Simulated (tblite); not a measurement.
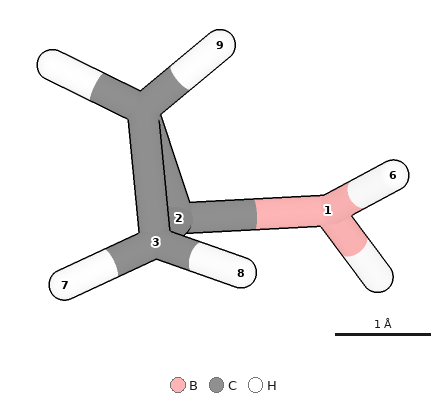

Fig. 1: The input geometry (stick view, seen at a tilt; atoms are numbered from 1 in the order of the input).

Run report: C$_{3}$H$_{6}$B, geometry relaxation

- system: C$_{3}$H$_{6}$B, multiplicity 2, SMILES B[C]1CC1
- method: GFN2-xTB geometry optimisation, gas phase (tblite 0.8.0)

It belongs to a series of runs on one base structure; here: X = H replaced by BH2.

Input
```
{"job": {"kind": "relax", "xc": "GFN2-xTB", "basis": "xTB"}, "charge": 0, "multiplicity": 2}
B      1.586200     0.231600    -0.243800
C      0.131700    -0.058600    -0.873300
C     -0.769300    -0.804400     0.095000
C     -0.935900     0.685200    -0.066000
H      2.573900    -0.140500    -0.723700
H      1.601200     0.320400     0.947900
H     -1.616200    -1.387600    -0.302200
H     -0.246200    -1.237500     0.975000
H     -0.603200     1.256600     0.830200
H     -1.713300     1.139500    -0.661700
```

The first line tells a small driver script what to run in tblite; the rest is the geometry in Å.

Machine: 1 CPU thread, shared host.

Launched with:
```bash
OMP_NUM_THREADS=1 python <driver script> task.json out
```

What the program printed
```
step      E/eV     max force
  0    -287.25099    3.311
  1    -287.49296    1.988
  2    -287.66175    1.691
  3    -287.71097    0.835
  4    -287.78582    0.634
  5    -287.82352    0.628
  6    -287.85284    0.610
  7    -287.87651    0.512
  8    -287.91259    0.638
  9    -287.95074    0.844
 10    -288.00241    0.846
 11    -288.05842    0.548
 12    -288.10736    0.476
 13    -288.15182    0.598
 14    -288.21389    0.784
 15    -288.26034    0.802
 16    -288.29725    0.796
 17    -288.35021    1.153
 18    -288.38969    0.478
 19    -288.43807    0.532
 20    -288.46802    0.529
 21    -288.50145    0.608
 22    -288.53174    0.568
 23    -288.55217    0.353
 24    -288.56427    0.278
 25    -288.57487    0.258
 26    -288.58448    0.418
 27    -288.59498    0.463
 28    -288.60741    0.313
 29    -288.61629    0.211
 30    -288.62029    0.144
 31    -288.62263    0.137
 32    -288.62526    0.156
 33    -288.62870    0.182
 34    -288.63182    0.153
 35    -288.63365    0.104
 36    -288.63469    0.086
 37    -288.63572    0.100
 38    -288.63688    0.110
 39    -288.63802    0.093
 40    -288.63906    0.074
 41    -288.64005    0.084
 42    -288.64091    0.081
 43    -288.64147    0.056
 44    -288.64186    0.049
 45    -288.64218    0.038
 46    -288.64238    0.028
 47    -288.64246    0.022
 48    -288.64250    0.015
 49    -288.64254    0.014
 50    -288.64257    0.013
 51    -288.64259    0.013
 52    -288.64261    0.009
```

Trajectory as extended XYZ (Å, eV, eV/Å), 21 of the 53 frames kept, from step=0 to step=52
```
10
Properties=species:S:1:pos:R:3:forces:R:3 step=0 energy=-287.25099
B     1.5862    0.2316   -0.2438   -1.2120  -1.6160  -0.4840
C     0.1317   -0.0586   -0.8733    1.3030   0.9260   2.9000
C    -0.7693   -0.8044    0.0950   -0.4740   0.0460  -0.8550
C    -0.9359    0.6852   -0.0660    0.9020  -0.2440   0.5160
H     2.5739   -0.1405   -0.7237    0.2260   0.3820  -0.4100
H     1.6012    0.3204    0.9479   -0.0480   0.4080  -0.5400
H    -1.6162   -1.3876   -0.3022    0.7550   0.0270   0.1820
H    -0.2462   -1.2375    0.9750   -0.8100   0.3640  -0.6330
H    -0.6032    1.2566    0.8302   -0.3370   0.0180  -1.0290
H    -1.7133    1.1395   -0.6617   -0.3050  -0.3110   0.3520
10
Properties=species:S:1:pos:R:3:forces:R:3 step=3 energy=-287.71097
B     1.5717    0.1428   -0.2499    0.6280  -0.3800   0.3990
C     0.1800   -0.0205   -0.7525    0.0060  -0.0670  -0.3310
C    -0.7823   -0.7978    0.0704   -0.1880  -0.0270   0.1570
C    -0.9178    0.6821   -0.0499   -0.3010   0.1930   0.1840
H     2.5788   -0.1172   -0.7502    0.2160   0.0420  -0.4450
H     1.6018    0.3471    0.9153    0.2120   0.3060  -0.0670
H    -1.5864   -1.3976   -0.3090    0.0530  -0.2400  -0.4420
H    -0.2990   -1.2202    0.9445   -0.4400  -0.0670   0.2060
H    -0.6194    1.2720    0.7950   -0.1310   0.4480   0.2680
H    -1.7185    1.1140   -0.6362   -0.0550  -0.2090   0.0730
10
Properties=species:S:1:pos:R:3:forces:R:3 step=5 energy=-287.82352
B     1.6208    0.0724   -0.2214   -0.5020   0.1770  -0.3340
C     0.1918   -0.0111   -0.7225    0.3340  -0.1480   0.0200
C    -0.8020   -0.7894    0.0688   -0.1120  -0.2360   0.1070
C    -0.9266    0.6883   -0.0270    0.1030   0.1590   0.0500
H     2.6001   -0.1040   -0.8013    0.2350  -0.1580  -0.2610
H     1.6230    0.3866    0.8989    0.4170   0.1810   0.3410
H    -1.5688   -1.4227   -0.3524    0.0910   0.0830  -0.3310
H    -0.3607   -1.2202    0.9527   -0.2370  -0.1710   0.3670
H    -0.6395    1.3178    0.8034   -0.2110   0.0800   0.1580
H    -1.7294    1.0868   -0.6217   -0.1190   0.0320  -0.1170
10
Properties=species:S:1:pos:R:3:forces:R:3 step=8 energy=-287.91259
B     1.6373    0.0539   -0.2294    0.4320   0.4650   0.0640
C     0.2090   -0.0283   -0.6821   -0.2240  -0.0150   0.4000
C    -0.8203   -0.7970    0.0831    0.0480   0.0310   0.0670
C    -0.9226    0.6974   -0.0126   -0.1250  -0.1860  -0.0660
H     2.6244   -0.1143   -0.8655   -0.4470  -0.1060   0.2140
H     1.7031    0.4373    0.9074    0.3270  -0.0870  -0.4400
H    -1.5419   -1.4268   -0.4333    0.1220   0.2640   0.0180
H    -0.4501   -1.2434    1.0043   -0.2430  -0.0330  -0.0660
H    -0.6871    1.3578    0.8283   -0.1530  -0.3510  -0.1790
H    -1.7429    1.0680   -0.6226    0.2620   0.0170  -0.0140
10
Properties=species:S:1:pos:R:3:forces:R:3 step=10 energy=-288.00241
B     1.6604    0.0967   -0.2478    0.7260   0.1480   0.4080
C     0.2229   -0.0523   -0.6040   -0.1000   0.2190   0.2590
C    -0.8353   -0.8102    0.1078   -0.0700   0.1090  -0.0430
C    -0.9257    0.6914   -0.0055   -0.3630  -0.3010   0.1540
H     2.6144   -0.1436   -0.9134   -0.4530  -0.0230   0.1830
H     1.8284    0.4818    0.8879    0.1400   0.0390  -0.6350
H    -1.5034   -1.3997   -0.5182   -0.0020   0.0890   0.2990
H    -0.5636   -1.2763    1.0616   -0.1840   0.0810  -0.3850
H    -0.7543    1.3604    0.8419    0.0100  -0.3680  -0.0930
H    -1.7348    1.0564   -0.6328    0.2950   0.0090  -0.1470
10
Properties=species:S:1:pos:R:3:forces:R:3 step=13 energy=-288.15182
B     1.7492    0.1466   -0.2399   -0.4440  -0.2870   0.0380
C     0.2766   -0.0530   -0.3810   -0.0500   0.0910   0.0910
C    -0.8775   -0.8293    0.1340    0.1220  -0.1320  -0.2160
C    -0.9671    0.6532    0.0368    0.0460   0.2300   0.0230
H     2.5580   -0.2001   -1.0056   -0.0140  -0.2190  -0.0650
H     2.0912    0.6023    0.7771    0.2240   0.5490   0.0750
H    -1.4267   -1.3530   -0.6415   -0.1670  -0.2460   0.3160
H    -0.8198   -1.3235    1.1066    0.1040   0.0140  -0.4040
H    -0.8874    1.3326    0.8671   -0.0770  -0.1140   0.5330
H    -1.6875    1.0288   -0.6760    0.2560   0.1140  -0.3900
10
Properties=species:S:1:pos:R:3:forces:R:3 step=16 energy=-288.29725
B     1.7978    0.1592   -0.1968   -0.0980   0.0980   0.1170
C     0.3206   -0.0205   -0.0924   -0.0980  -0.1780  -0.3340
C    -0.8930   -0.8468    0.1241   -0.1340  -0.0400   0.0120
C    -1.0133    0.6325    0.0829    0.5350   0.5880  -0.0410
H     2.4512   -0.2998   -1.0863   -0.3220  -0.1610   0.4570
H     2.4064    0.8209    0.6079   -0.4560  -0.0620  -0.5210
H    -1.3757   -1.3464   -0.7033    0.1650  -0.2340  -0.2060
H    -1.0770   -1.3665    1.0553    0.4100  -0.0930   0.0970
H    -1.0491    1.2503    0.9727   -0.5140  -0.1010   0.0270
H    -1.5589    1.0217   -0.7866    0.5120   0.1830   0.3900
10
Properties=species:S:1:pos:R:3:forces:R:3 step=18 energy=-288.38969
B     1.7602    0.1549   -0.1932    0.3390   0.0010  -0.1050
C     0.3005   -0.0241   -0.1741    0.1260   0.0220  -0.1010
C    -0.8822   -0.8376    0.1080   -0.4670   0.0640  -0.0820
C    -0.9873    0.6631    0.0705    0.1590  -0.2270   0.2400
H     2.4474   -0.3036   -1.0378   -0.1330  -0.2680   0.1990
H     2.3259    0.8017    0.6214   -0.2420   0.2120  -0.2110
H    -1.4059   -1.3752   -0.6680    0.0740  -0.0720  -0.3130
H    -0.9773   -1.3630    1.0450    0.2870  -0.0470   0.2550
H    -1.0307    1.2417    0.9853   -0.3540   0.0150  -0.0580
H    -1.5415    1.0468   -0.7797    0.2130   0.3000   0.1750
10
Properties=species:S:1:pos:R:3:forces:R:3 step=21 energy=-288.50145
B     1.7743    0.1698   -0.1853   -0.1760  -0.0560  -0.0280
C     0.3132   -0.0217   -0.1173   -0.2780  -0.1370   0.2690
C    -0.9219   -0.8367    0.0885    0.5880  -0.0780   0.1330
C    -0.9710    0.6638    0.1041   -0.2750  -0.1210  -0.1180
H     2.3758   -0.4080   -1.0005    0.2120  -0.2670  -0.0140
H     2.3663    0.9192    0.5120   -0.2680   0.0380  -0.1730
H    -1.3915   -1.4020   -0.7130    0.1890   0.2220  -0.0250
H    -0.9664   -1.3828    1.0373   -0.0110   0.2220  -0.2700
H    -1.1525    1.1885    1.0362   -0.0320   0.0390  -0.1390
H    -1.4174    1.1145   -0.7846    0.0520   0.1380   0.3660
10
Properties=species:S:1:pos:R:3:forces:R:3 step=23 energy=-288.55217
B     1.7720    0.1653   -0.1888   -0.2120  -0.0760  -0.0720
C     0.3130   -0.0228   -0.0656    0.0580   0.0410   0.0250
C    -0.9106   -0.8411    0.0784    0.2850  -0.1780  -0.1080
C    -0.9812    0.6512    0.1208    0.0040   0.1360   0.0390
H     2.3544   -0.4806   -0.9752    0.1420  -0.1170   0.0950
H     2.3501    0.9799    0.4399   -0.1550  -0.0360  -0.1460
H    -1.3679   -1.3992   -0.7373    0.2620   0.1830   0.0270
H    -0.9523   -1.3757    1.0183   -0.2040  -0.0780   0.0600
H    -1.2165    1.1638    1.0407    0.0270   0.0470   0.1450
H    -1.3521    1.1639   -0.7539   -0.2070   0.0770  -0.0640
10
Properties=species:S:1:pos:R:3:forces:R:3 step=26 energy=-288.58448
B     1.7676    0.1519   -0.2040    0.1830   0.0870  -0.0160
C     0.3212   -0.0168   -0.0055   -0.0610   0.1050  -0.1900
C    -0.8788   -0.8553    0.0781   -0.2620   0.2700   0.1830
C    -0.9877    0.6478    0.1372    0.1250   0.1340   0.0200
H     2.3602   -0.5366   -0.9603   -0.0690   0.0210   0.2230
H     2.3404    1.0155    0.3690   -0.0900  -0.1280  -0.1770
H    -1.3045   -1.3703   -0.7747    0.2250  -0.0520  -0.0160
H    -1.0041   -1.3831    1.0176   -0.1010  -0.1210  -0.1020
H    -1.2616    1.1598    1.0542    0.1060  -0.1640   0.0420
H    -1.3438    1.1917   -0.7340   -0.0550  -0.1540   0.0340
10
Properties=species:S:1:pos:R:3:forces:R:3 step=29 energy=-288.61629
B     1.7675    0.1490   -0.2218   -0.0190   0.0320   0.0430
C     0.3230    0.0028    0.0088   -0.1170  -0.0720  -0.0040
C    -0.8818   -0.8375    0.0931   -0.0270   0.0690  -0.0410
C    -0.9799    0.6670    0.1503   -0.1410  -0.0460  -0.0550
H     2.3614   -0.5856   -0.9164   -0.0140  -0.0760   0.0660
H     2.3255    1.0365    0.2982    0.1140   0.1000  -0.0280
H    -1.2257   -1.3526   -0.7969    0.0420  -0.0100   0.0160
H    -1.0548   -1.4071    1.0029    0.0310   0.0950  -0.1190
H    -1.2742    1.1349    1.0850    0.1440  -0.0150  -0.0740
H    -1.3521    1.1971   -0.7259   -0.0120  -0.0760   0.1970
10
Properties=species:S:1:pos:R:3:forces:R:3 step=31 energy=-288.62263
B     1.7659    0.1517   -0.2244   -0.0330   0.0100   0.0620
C     0.3209    0.0079    0.0244    0.0000  -0.0210  -0.0160
C    -0.8838   -0.8303    0.0919    0.0480  -0.0960  -0.0850
C    -0.9860    0.6679    0.1562    0.0040  -0.0520  -0.0010
H     2.3530   -0.6175   -0.8929   -0.0490   0.0040   0.0960
H     2.3289    1.0598    0.2591    0.0820   0.0300  -0.0520
H    -1.1964   -1.3475   -0.8051   -0.0330  -0.0340  -0.0800
H    -1.0688   -1.4099    0.9879    0.0060   0.0500   0.0180
H    -1.2818    1.1184    1.0943    0.0850   0.0730   0.0140
H    -1.3430    1.2043   -0.7139   -0.1110   0.0350   0.0450
10
Properties=species:S:1:pos:R:3:forces:R:3 step=34 energy=-288.63182
B     1.7603    0.1576   -0.2167    0.0990  -0.0040   0.0270
C     0.3158    0.0101    0.0265    0.0710   0.0770  -0.0130
C    -0.8805   -0.8347    0.0799   -0.0020  -0.0170  -0.0030
C    -0.9934    0.6618    0.1593    0.0580   0.0350   0.0130
H     2.3412   -0.6462   -0.8482   -0.0200   0.0010   0.0540
H     2.3432    1.0820    0.2150   -0.0200  -0.0130  -0.0300
H    -1.1698   -1.3479   -0.8258   -0.0970  -0.0390  -0.0780
H    -1.0812   -1.4050    0.9738    0.0120  -0.1040   0.0780
H    -1.2611    1.1151    1.1046    0.0010  -0.0050   0.0430
H    -1.3656    1.2119   -0.6910   -0.1030   0.0680  -0.0900
10
Properties=species:S:1:pos:R:3:forces:R:3 step=36 energy=-288.63469
B     1.7613    0.1591   -0.2105    0.0590  -0.0120  -0.0060
C     0.3148    0.0133    0.0158    0.0000   0.0410   0.0150
C    -0.8801   -0.8367    0.0743    0.0110   0.0420   0.0210
C    -0.9922    0.6637    0.1579   -0.0360   0.0140  -0.0340
H     2.3374   -0.6512   -0.8299    0.0520  -0.0680  -0.0020
H     2.3447    1.0855    0.2072   -0.0020   0.0410   0.0150
H    -1.1737   -1.3537   -0.8318   -0.0710   0.0390   0.0190
H    -1.0751   -1.4073    0.9726    0.0310  -0.0640  -0.0040
H    -1.2476    1.1158    1.1099   -0.0030  -0.0400  -0.0280
H    -1.3807    1.2163   -0.6881   -0.0400   0.0070   0.0030
10
Properties=species:S:1:pos:R:3:forces:R:3 step=39 energy=-288.63802
B     1.7667    0.1580   -0.2062   -0.0680  -0.0370  -0.0410
C     0.3133    0.0238    0.0000    0.0000  -0.0280  -0.0270
C    -0.8766   -0.8337    0.0695   -0.0150  -0.0140  -0.0060
C    -0.9950    0.6677    0.1523   -0.0210  -0.0280   0.0150
H     2.3406   -0.6727   -0.8004    0.0740  -0.0380   0.0100
H     2.3359    1.0966    0.1964    0.0620   0.0590   0.0290
H    -1.1887   -1.3529   -0.8315   -0.0070   0.0830   0.0410
H    -1.0525   -1.4178    0.9665    0.0210   0.0410  -0.0480
H    -1.2344    1.1076    1.1129   -0.0310   0.0210  -0.0030
H    -1.4004    1.2281   -0.6823   -0.0150  -0.0600   0.0300
10
Properties=species:S:1:pos:R:3:forces:R:3 step=42 energy=-288.64091
B     1.7683    0.1546   -0.2078   -0.0030   0.0280  -0.0170
C     0.3098    0.0270   -0.0298    0.0220   0.0090  -0.0150
C    -0.8757   -0.8318    0.0680   -0.0200  -0.0090  -0.0330
C    -0.9993    0.6667    0.1465    0.0320   0.0130   0.0730
H     2.3620   -0.6814   -0.7793    0.0200   0.0040   0.0300
H     2.3331    1.0969    0.2083   -0.0030  -0.0310  -0.0190
H    -1.2102   -1.3405   -0.8268   -0.0280  -0.0090  -0.0460
H    -1.0289   -1.4211    0.9630    0.0070   0.0150   0.0180
H    -1.2135    1.1133    1.1088   -0.0300   0.0310   0.0540
H    -1.4368    1.2209   -0.6735    0.0020  -0.0510  -0.0440
10
Properties=species:S:1:pos:R:3:forces:R:3 step=44 energy=-288.64186
B     1.7683    0.1544   -0.2096    0.0330   0.0220  -0.0130
C     0.3086    0.0266   -0.0430   -0.0120   0.0220   0.0290
C    -0.8776   -0.8314    0.0660    0.0200   0.0180  -0.0060
C    -0.9982    0.6677    0.1484   -0.0100   0.0040   0.0060
H     2.3712   -0.6805   -0.7738    0.0020   0.0080   0.0230
H     2.3326    1.0938    0.2157   -0.0240  -0.0350  -0.0250
H    -1.2211   -1.3379   -0.8268   -0.0350  -0.0080  -0.0270
H    -1.0190   -1.4201    0.9637    0.0060   0.0030  -0.0020
H    -1.2092    1.1191    1.1103   -0.0020   0.0030   0.0180
H    -1.4467    1.2130   -0.6734    0.0230  -0.0360  -0.0040
10
Properties=species:S:1:pos:R:3:forces:R:3 step=47 energy=-288.64246
B     1.7692    0.1555   -0.2125   -0.0020  -0.0060   0.0040
C     0.3086    0.0307   -0.0407   -0.0080  -0.0080  -0.0020
C    -0.8761   -0.8301    0.0624    0.0070  -0.0010   0.0100
C    -0.9991    0.6686    0.1528    0.0020  -0.0040  -0.0090
H     2.3723   -0.6898   -0.7609   -0.0050   0.0180   0.0110
H     2.3309    1.0981    0.2040    0.0060  -0.0040  -0.0120
H    -1.2239   -1.3354   -0.8311   -0.0050   0.0190   0.0060
H    -1.0153   -1.4206    0.9594    0.0000  -0.0080  -0.0050
H    -1.2131    1.1167    1.1163   -0.0020  -0.0020  -0.0150
H    -1.4446    1.2110   -0.6722    0.0070  -0.0020   0.0120
10
Properties=species:S:1:pos:R:3:forces:R:3 step=49 energy=-288.64254
B     1.7691    0.1560   -0.2126   -0.0020  -0.0030   0.0120
C     0.3084    0.0312   -0.0400    0.0030  -0.0060  -0.0100
C    -0.8753   -0.8302    0.0623   -0.0070  -0.0060   0.0010
C    -0.9997    0.6681    0.1527    0.0120   0.0030   0.0070
H     2.3720   -0.6914   -0.7569   -0.0010   0.0100   0.0030
H     2.3320    1.0993    0.2005    0.0020  -0.0010  -0.0110
H    -1.2243   -1.3332   -0.8317    0.0000   0.0080   0.0010
H    -1.0151   -1.4216    0.9582   -0.0010  -0.0120   0.0030
H    -1.2131    1.1155    1.1162   -0.0060   0.0050  -0.0030
H    -1.4451    1.2111   -0.6711    0.0000   0.0020  -0.0030
10
Properties=species:S:1:pos:R:3:forces:R:3 step=52 energy=-288.64261
B     1.7692    0.1560   -0.2116    0.0030   0.0040   0.0070
C     0.3086    0.0308   -0.0390   -0.0010  -0.0050   0.0050
C    -0.8755   -0.8306    0.0626   -0.0020   0.0030   0.0000
C    -0.9990    0.6680    0.1538   -0.0030  -0.0010   0.0000
H     2.3716   -0.6923   -0.7537    0.0060  -0.0030  -0.0050
H     2.3338    1.1011    0.1950   -0.0060  -0.0010  -0.0040
H    -1.2242   -1.3305   -0.8332   -0.0010  -0.0020   0.0010
H    -1.0161   -1.4240    0.9573    0.0010  -0.0030  -0.0050
H    -1.2153    1.1151    1.1167    0.0030   0.0060   0.0020
H    -1.4441    1.2110   -0.6704    0.0000   0.0000  -0.0020
```

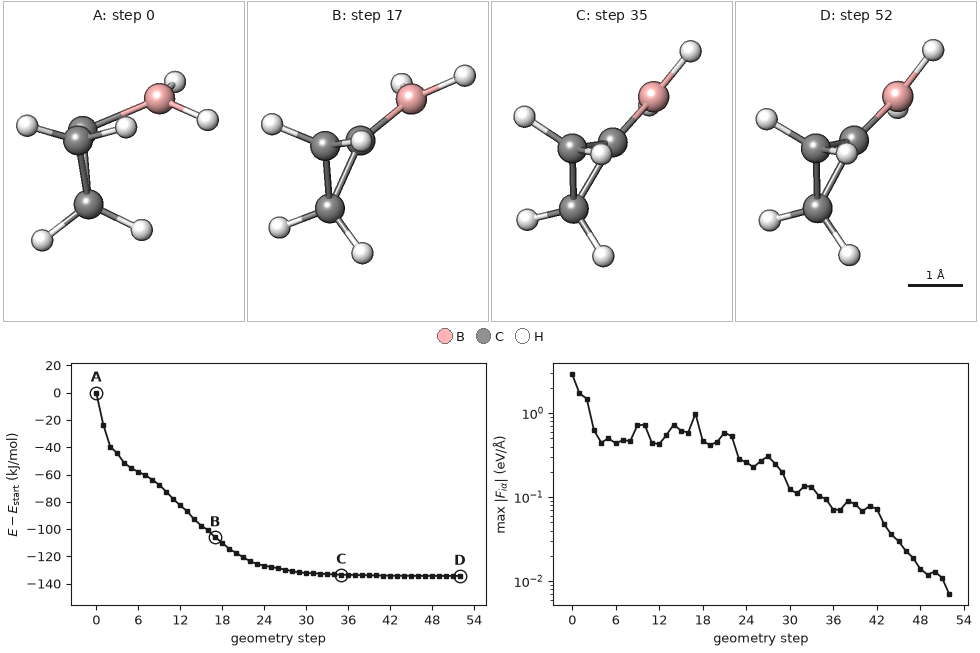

Fig. 2: Frames of the relaxation (ball-and-stick view, seen at a tilt) above the curves, on which the letters mark them (steps are counted from 0).

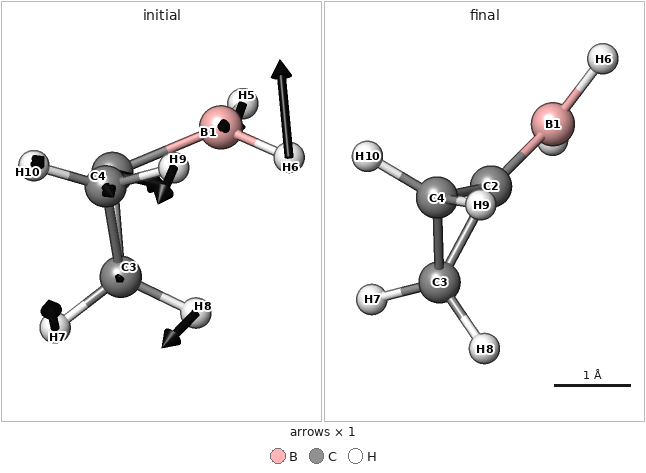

Fig. 3: Before (left) and after (right) the relaxation, at one scale (ball-and-stick view, seen at a tilt). The black arrows give the displacements, at true length. H6 moves most after the best rigid fit: 1.37 Å. Largest moves by element: H 1.37 Å, C 0.85 Å, B 0.18 Å. Among the contacts that change: B1–C2 1.611 → 1.476 Å, C2–C4 1.531 → 1.467 Å, C2–C3 1.518 → 1.468 Å, C3–H8 1.112 → 1.083 Å. Among the angles that change: B1–C2–C4 109.6° → 149.4°, B1–C2–C3 112.0° → 148.9°, C3–C4–H9 112.8° → 118.7°. After 52 geometry steps the energy has fallen by 134.3 kJ/mol. The largest force component goes from 2.9 to 0.007 eV/Å. (Atoms are counted from 1 in the order of the input.)

Results in brief

| quantity | value |
| --- | --- |
| outcome | converged |
| total energy | −288.6426 eV |
| peak memory | 0.18 GiB |

Timing: the GFN2-xTB geometry optimisation behind this (10 atoms in its input) needed 0.16 s on one thread of Arm Neoverse V1. The machine was shared, so the time is rough.
